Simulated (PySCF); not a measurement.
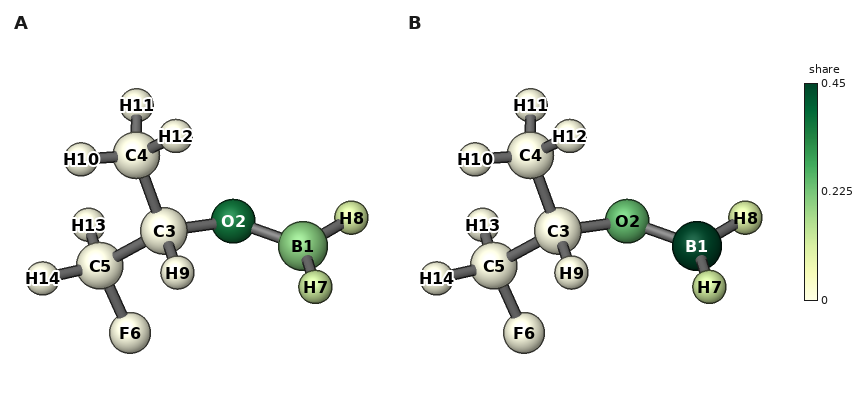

Each panel colours the atoms by their Löwdin share in one orbital (up to four of the largest shares; other atoms are shown as zero). Geometry: a distorted geometry made from a computed GFN2-xTB structure, not a minimum. Method: CAM-B3LYP/def2-SVPD (PySCF 2.14.0).

> The panels show the HOMO, LUMO, in some order. Which is which?

A: HOMO, −9.81 eV; O2 0.36, B1 0.21, H7 0.13, H8 0.11
B: LUMO, 0.60 eV; B1 0.45, O2 0.24, H7 0.12, H8 0.11

Run time: the TDDFT CAM-B3LYP/def2-SVPD run behind this (14 atoms in its input) needed 32 s of wall time on one thread (processor not recorded).
